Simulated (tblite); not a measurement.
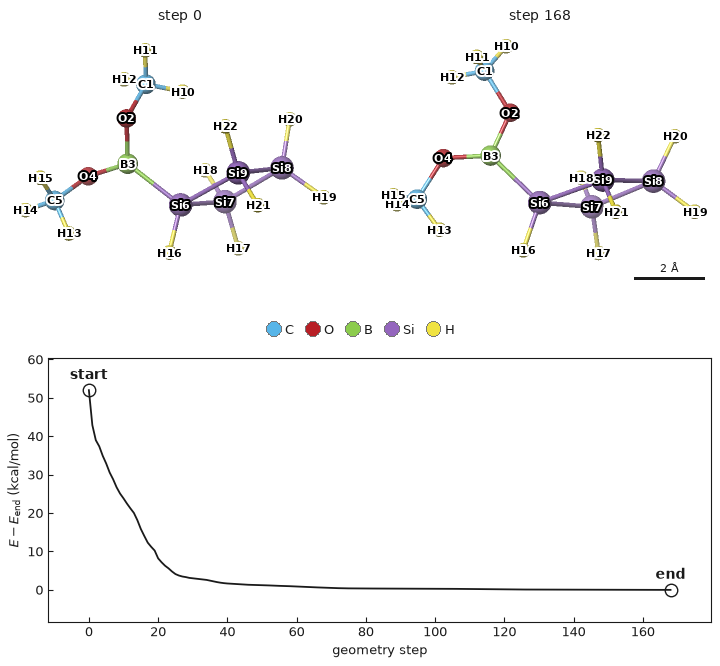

First and last geometry of a relaxation of C2H13BO2Si4, with the history of the run. The picture is a ball-and-stick view, seen face on.

These are results of tblite, GFN2-xTB geometry optimisation, gas phase, not measurements. 

Question: Read the history and describe the run.

Answer: It converged. Over 168 geometry steps the energy falls by 52.0 kcal/mol. The atom that moves furthest after the best rigid fit is H10 (1.74 Å). Largest moves by element: H 1.74 Å, O 1.15 Å, C 0.75 Å, Si 0.52 Å, B 0.26 Å. Among the contacts that change: Si6–Si7 2.235 → 2.370 Å, Si6–Si9 2.238 → 2.366 Å, B3–O4 1.481 → 1.357 Å, Si8–Si9 2.234 → 2.350 Å. Among the angles between lasting bonds that change: B3–O4–C5 107.7° → 125.6°, C1–O2–B3 108.9° → 123.9°, H17–Si7–H18 116.1° → 101.8°. Among other motions, torsion angles change about C1–O2 by about 95°, B3–O4 by about 90°, O2–B3 by about 90°.

| step | E − E(0), kcal/mol |
| --- | --- |
| 0 | 0.00 |
| 1 | -9.11 |
| 2 | -13.03 |
| 3 | -14.65 |
| 4 | -17.10 |
| 5 | -19.11 |
| 6 | -21.45 |
| 7 | -23.21 |
| 8 | -25.29 |
| 9 | -26.92 |
| 10 | -28.18 |
| 18 | -40.80 |
| 27 | -48.53 |
| 35 | -49.61 |
| 43 | -50.51 |
| 52 | -50.85 |
| 60 | -51.14 |
| 68 | -51.44 |
| 77 | -51.64 |
| 85 | -51.67 |
| 93 | -51.69 |
| 101 | -51.72 |
| 110 | -51.78 |
| 118 | -51.84 |
| 126 | -51.92 |
| 135 | -51.98 |
| 143 | -51.99 |
| 151 | -52.00 |
| 160 | -52.01 |
| 168 | -52.01 |

Cost: the GFN2-xTB geometry optimisation behind this (22 atoms in its input) took 1.9 s (wall time) on one thread of Arm Neoverse V2, with a peak memory of 0.18 GiB. The host was shared with other jobs, which can slow a run.
